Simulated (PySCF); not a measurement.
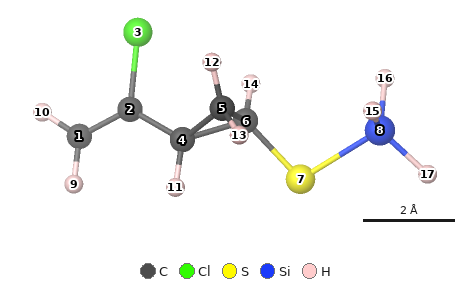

Fig. 1: The input geometry (ball-and-stick view, seen on its broad side; atoms are numbered from 1 in the order of the input). Bond lengths as drawn: C–C 1.32 to 1.51 Å, C–Cl 1.74 Å, C–H 1.07 to 1.08 Å, C–S 1.80 Å, H–Si 1.45 to 1.46 Å and S–Si 2.15 Å.

**Excited-state calculation, with input and output: C$_{5}$H$_{9}$ClSSi**

System: C$_{5}$H$_{9}$ClSSi.
Method: TDDFT CAM-B3LYP/def2-SVPD, vertical, gas phase, core orbitals frozen in the response (PySCF 2.14.0).

The geometry comes from this level: GFN2-xTB. It belongs to a series of runs on one base structure; here: constitutional isomer.

## Output
```
coarse grid: 15888 points
cycle   1  E = -1343.0139630085  dE =  1.199e+00  |g| = 3.878e-01  |ddm| = 7.436e+00
cycle   2  E = -1343.0237084525  dE = -9.745e-03  |g| = 3.965e-01  |ddm| = 1.746e+00
cycle   3  E = -1343.0604626732  dE = -3.675e-02  |g| = 7.022e-02  |ddm| = 9.103e-01
cycle   4  E = -1343.0616769596  dE = -1.214e-03  |g| = 3.025e-02  |ddm| = 2.048e-01
cycle   5  E = -1343.0619315812  dE = -2.546e-04  |g| = 5.461e-03  |ddm| = 8.780e-02
cycle   6  E = -1343.0619401235  dE = -8.542e-06  |g| = 1.594e-03  |ddm| = 2.196e-02
final grid: 139808 points
cycle   7  E = -1343.2225780173  dE = -3.342e-05  |g| = 3.772e-03  |ddm| = 1.096e-01
cycle   8  E = -1343.2225778431  dE =  1.742e-07  |g| = 3.964e-03  |ddm| = 1.866e-02
cycle   9  E = -1343.2225818216  dE = -3.978e-06  |g| = 4.442e-04  |ddm| = 8.712e-03
cycle  10  E = -1343.2225818635  dE = -4.194e-08  |g| = 2.298e-04  |ddm| = 1.444e-03
cycle  11  E = -1343.2225818767  dE = -1.323e-08  |g| = 3.363e-05  |ddm| = 5.638e-04
cycle  12  E = -1343.2225818771  dE = -3.947e-10  |g| = 7.994e-06  |ddm| = 1.180e-04
```

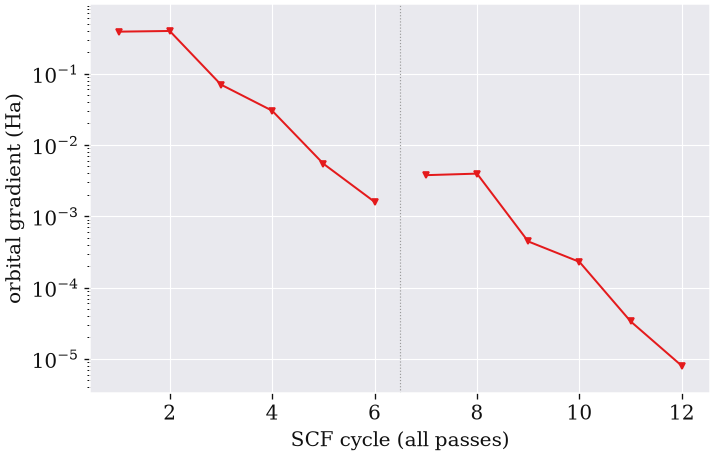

Fig. 2: Convergence of the self-consistent field: orbital gradient against the SCF cycle. The dotted line marks the change from a coarse to the final integration grid. The first 6 cycles use a coarse grid, the final grid takes over at cycle 7, and the field converges after 12 cycles in all.

```
converged SCF energy = -1343.2225818771

Static polarisability (au): isotropic 120.696, principal 93.170 111.296 157.623

Singlet excitations
state   eV       nm        f      main configurations
  1   5.7424    215.9   0.00632   H->L+1 0.58, H->L+5 0.12
  2   6.0723    204.2   0.00804   H->L 0.49, H->L+3 0.21, H->L+2 0.14
  3   6.4946    190.9   0.06065   H-1->L+1 0.18, H-1->L+3 0.18, H-1->L+2 0.14
  4   6.5234    190.1   0.42191   H-1->L 0.64, H->L 0.08
  5   6.7057    184.9   0.04807   H->L+2 0.37, H->L 0.22, H-1->L 0.11
  6   6.8462    181.1   0.00091   H->L+2 0.24, H->L+5 0.15, H->L+3 0.14
  7   6.9973    177.2   0.01256   H-1->L+4 0.20, H-1->L+1 0.18, H-1->L+3 0.16
  8   7.1457    173.5   0.01960   H->L+4 0.42, H->L+8 0.16, H->L+6 0.09

Triplet excitations (Tamm-Dancoff, eV): 4.0736 5.3437 5.6984
```

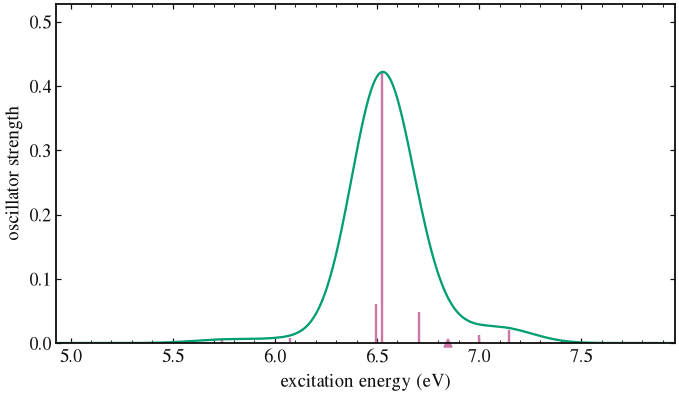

Fig. 3: Computed excitations as sticks (degenerate states added up, dark ones marked on the axis), with a Gaussian envelope of 0.35 eV full width at half maximum, scaled to the tallest. Of the 8 states the lowest lies at 5.74 eV (f = 0.006); the strongest line is at 6.52 eV, or 190 nm (f = 0.422).

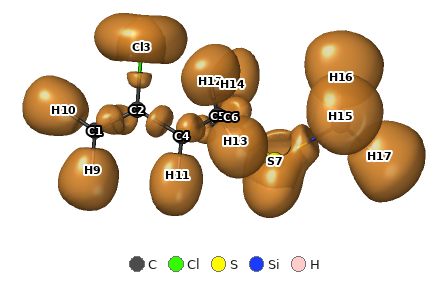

Fig. 4: Isosurface of the electron localisation function at 0.8 (orange), seen at a tilt. Only the valence region is drawn (cores and ρ < 0.01 e/Å³ removed). Values along some short contacts: C–C (1.32 Å): the ELF peaks at about 0.90 between the atoms; a double or triple bond.

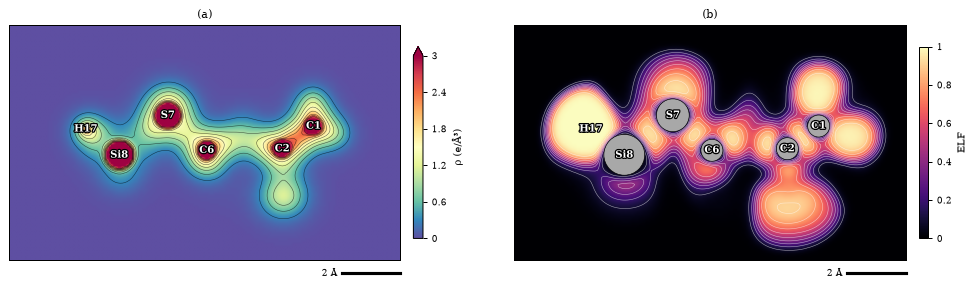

Fig. 5: (a) electron density; (b) ELF on the plane of atoms S7, Si8 and H17. Grey discs, where drawn, cover atomic cores. The section cuts through C, S, Si and H sites. C–C (1.32 Å): ρ at the midpoint is about 2.4 e/Å³; the ELF peaks at about 0.90 between the atoms; a multiple bond by its length, whose ELF region spreads away from the axis. Si–S (2.15 Å): ρ is about 0.83 e/Å³ halfway; the ELF peaks at about 0.95 between the atoms (localised, shared-pair bonding). Si–H (1.45 Å): ρ is about 0.82 e/Å³ halfway; the ELF climbs to about 1 towards the hydrogen, as it does in any bond to H.

This output came from the following input.

## Input file
```
{"job": {"kind": "uv", "xc": "CAM-B3LYP", "basis": "def2-SVPD", "nstates": 8, "ntriplets": 3}, "charge": 0, "multiplicity": 1}
C     -3.151874     1.218386    -0.128587
C     -2.142528     0.524202     0.373383
Cl    -2.200537     0.001420     2.028345
C     -0.929256     0.144513    -0.365918
C     -0.206402    -1.148593    -0.087243
C      0.415926     0.145189     0.313503
S      1.818402     0.791298    -0.608953
Si     3.379330    -0.364856     0.302004
H     -3.130778     1.550762    -1.150691
H     -4.017369     1.473530     0.455100
H     -0.940007     0.480394    -1.395025
H     -0.591652    -1.788951     0.692178
H      0.206811    -1.671696    -0.936113
H      0.451919     0.404614     1.362417
H      3.085307    -1.774737     0.069897
H      3.372052    -0.071582     1.730444
H      4.573658     0.098137    -0.378132
```

The first line tells a small driver script what to run in PySCF; the rest is the geometry in Å.

Launched with:
```bash
OMP_NUM_THREADS=1 python <driver script> task.json out
```

## Results in brief

```tsv
quantity	value
outcome	converged
total energy	−1343.222582 hartree
HOMO	−8.21 eV
LUMO	0.73 eV
dipole moment	0.97 D
mean polarisability	120.70 a.u.
lowest singlet excitation	5.74 eV
hardware	1 CPU thread, shared host
wall time	2.5 min
peak memory	1.2 GiB
```

Hardware used: one thread of Arm Neoverse N1. The machine was shared with other jobs.
